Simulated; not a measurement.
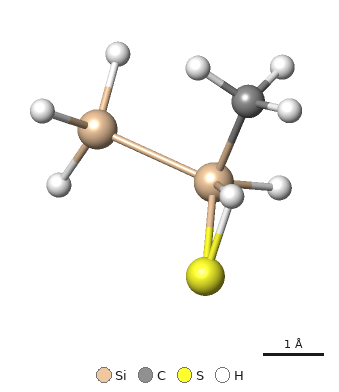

CH₈SSi₂ (started from a transition state, displaced along its imaginary mode), before the relaxation. Style: ball-and-stick. Shown from a free direction.

Level of theory: RKS PBE0-D4/def2-TZVP.

Input
```yaml
crystal:
  periodic: [false, false, false]
  atoms:
    - {symbol: Si, position_ang: [-0.047359, -0.069813, -0.887666]}
    - {symbol: C, position_ang: [0.757315, 1.304160, 0.223786]}
    - {symbol: S, position_ang: [1.722412, -0.837754, -1.691199]}
    - {symbol: H, position_ang: [1.670009, 0.293877, -0.767130]}
    - {symbol: H, position_ang: [-0.915294, 0.671303, -1.830810]}
    - {symbol: Si, position_ang: [-1.237908, -1.363476, 0.639101]}
    - {symbol: H, position_ang: [0.936560, 0.946095, 1.238879]}
    - {symbol: H, position_ang: [-0.069632, 1.992830, 0.176328]}
    - {symbol: H, position_ang: [1.645327, 1.923326, -0.043996]}
    - {symbol: H, position_ang: [-2.284276, -0.504694, 1.261300]}
    - {symbol: H, position_ang: [-0.296845, -1.825476, 1.695094]}
    - {symbol: H, position_ang: [-1.880310, -2.530178, -0.013688]}
basis:
  gaussian: {orbitals: def2-TZVP}
hamiltonian: {xc: pbe0, dispersion: d4}
relax: {f_tol: 0.005, max_steps: 200}
```

Run as
```bash
dft run in.yaml --threads 4 --pin off --events-out ev --progress --plain --max-ram 9574MiB
```

Predict the outcome.

Answer. The largest move after the best rigid fit is that of H4, 1.48 Å. By element the largest moves are H 1.48 Å, S 0.50 Å, Si 0.34 Å, C 0.33 Å. Near-neighbour distances that change, for instance: Si1–H4 1.760 → 2.637 Å, S3–H4 1.462 → 1.344 Å, Si1–C2 1.942 → 1.871 Å, Si1–S3 2.090 → 2.148 Å. Among the angles between lasting bonds that change: Si1–S3–H4 56.1° → 95.3°, Si1–C2–H9 125.8° → 110.6°, C2–Si1–S3 97.4° → 111.9°. Among other motions, groups turn about Si1–S3 by about 65°, Si1–C2 by about 25°. Over 20 accepted moves (22 points after the start) the energy falls by 1.561 eV. The largest force component goes from 1.7 to 0.0015 eV/Å. The line search rejected the trial steps at points 8, 11 of the run, counted from 0. The forces were under the threshold at step 16 (counted from 0), but the run went on from there.

Step by step:

```csv
step,"E − E(0), eV","largest force component, eV/Å",note
0,0.0000,1.6825,
1,-0.5542,1.4418,
2,-1.0046,1.2725,
3,-1.2532,0.6816,
4,-1.4034,0.3768,
5,-1.4872,0.1323,
6,-1.5168,0.1498,
7,-1.5380,0.1291,
8,-1.4616,0.6227,rejected
9,-1.5459,0.0803,
10,-1.5524,0.0491,
11,-1.5509,0.4354,rejected
12,-1.5555,0.0588,
13,-1.5583,0.0471,
14,-1.5589,0.2096,
15,-1.5604,0.0147,
16,-1.5605,0.0025,
17,-1.5606,0.0312,
18,-1.5606,0.0183,
19,-1.5607,0.0079,
20,-1.5607,0.0009,
21,-1.5607,0.0024,
22,-1.5607,0.0015,
```

The structure at the end:

```xyz
12

Si    0.0436    0.0824   -0.5988
C     0.6312    1.5388    0.4186
S     1.6795   -1.1278   -1.2869
H     2.2229   -0.1726   -2.0613
H    -0.7234    0.5861   -1.7733
Si   -1.3028   -1.3727    0.6458
H     1.1921    1.1998    1.2917
H    -0.2209    2.1330    0.7601
H     1.2812    2.1858   -0.1754
H    -2.4561   -0.6201    1.2127
H    -0.5247   -1.9573    1.7718
H    -1.8224   -2.4755   -0.2051
```

The end point in the same view:

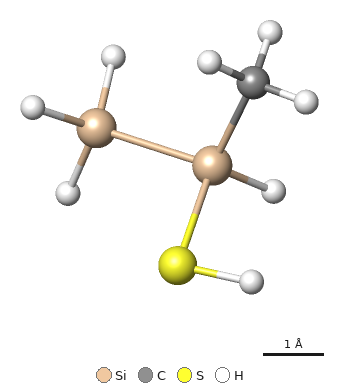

Timing: the PBE0-D4/def2-TZVP run behind this (12 atoms in its input) took 66 s of wall time on 4 threads of Arm Neoverse V2. The host was shared with other jobs. The program was a development build.
